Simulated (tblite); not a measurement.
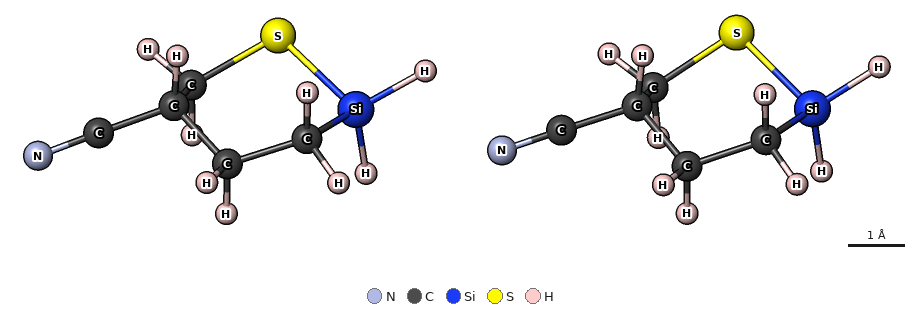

Two geometries of C₅H₉NSSi, drawn at one scale. One is the start of a relaxation, the other its converged end. The picture is a ball-and-stick view, seen from a free direction.

The calculation used GFN2-xTB geometry optimisation, gas phase (tblite). 

Which of the two is the end point?

Answer. The right one is the relaxed one. After 46 geometry steps the energy has fallen by 0.179 eV. The largest move after the best rigid fit is that of an H atom, 0.15 Å. By element the largest moves are H 0.15 Å, N 0.12 Å, C 0.07 Å, Si 0.06 Å, S 0.06 Å. Some distances before and after: C–Si 1.866 → 1.903 Å, C–N 1.177 → 1.143 Å, H–Si 1.488 → 1.463 Å, H–Si 1.474 → 1.451 Å. Among the angles between lasting bonds that change: S–Si–H 110.4° → 105.2°, Si–S–C 101.8° → 97.6°, C–C–Si 115.5° → 112.4°. The run took 2.2 s on 1 thread of Intel(R) Xeon(R) Processor @ 2.50GHz (shared host).
